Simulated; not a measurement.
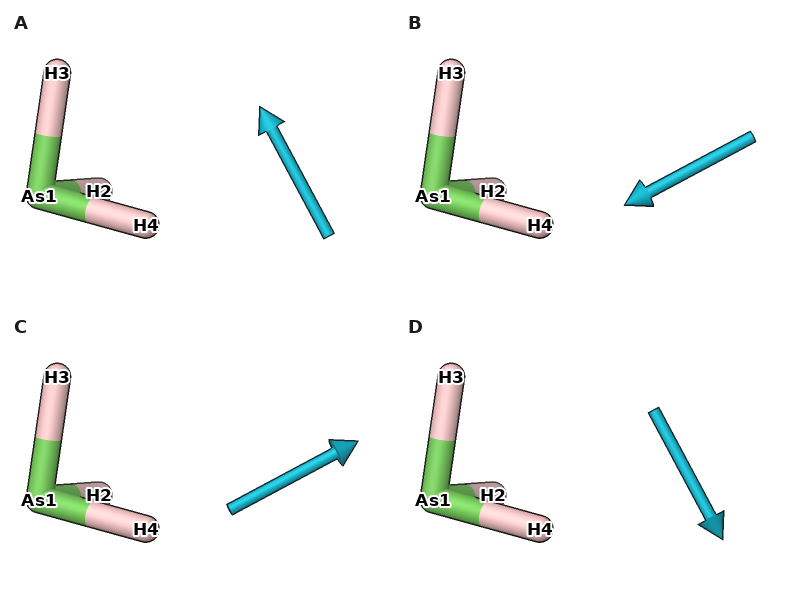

The same molecule four times, each with an arrow. Computed geometry: PBE0-D4/def2-TZVP optimisation. No frequency run is at hand to confirm it as a minimum. Method: RKS PBE0-D4/def2-TZVP.

Which arrow points along the dipole moment, from the negative to the positive end?

Answer. C. The dipole moment is 0.34 D; it points from the side of As1 to the side of H2, H3, H4 (the outermost atoms at the two ends).

The PBE0-D4/def2-TZVP relaxation behind this (4 atoms in its input) took 2.4 s of wall time on 2 threads of Arm Neoverse V1. The host was shared with other jobs. The program was a development build.
